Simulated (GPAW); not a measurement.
# Charge redistribution in Ge

Ge in the cubic space group Fd3̄m, a = 5.658 Å. Plotted is the PBE density from GPAW (a 900 eV cutoff and 11 × 11 × 11 k-points) minus the superposed densities of free spherical atoms, in a plane that holds the shortest Ge–Ge distance. Orange marks more electrons than in the free atoms, purple fewer; grey discs hide the 0.65 Å about each nucleus in or near the plane.

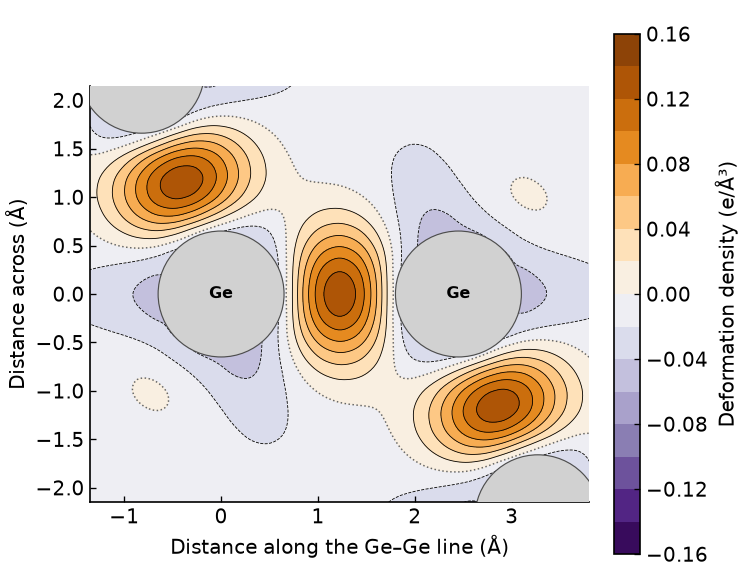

## Read from the plot

1. Does electron density gather or thin out halfway between the two atoms?
2. What would the map show for atoms that didn't interact?

## Answers

1. It gathers: the map stands at 0.144 e/Å³ there.
2. Zero everywhere, since the free atoms' density is taken off.

This pile-up between the nuclei is the sign of a covalent bond.

Values given without a source come from calculations.

Run time: 16 s on 4 MPI ranks of Arm Neoverse N1, shared host (GPAW, SCF and density, PBE, Ge, 2 atoms, k-mesh 11×11×11, cutoff 900 eV).
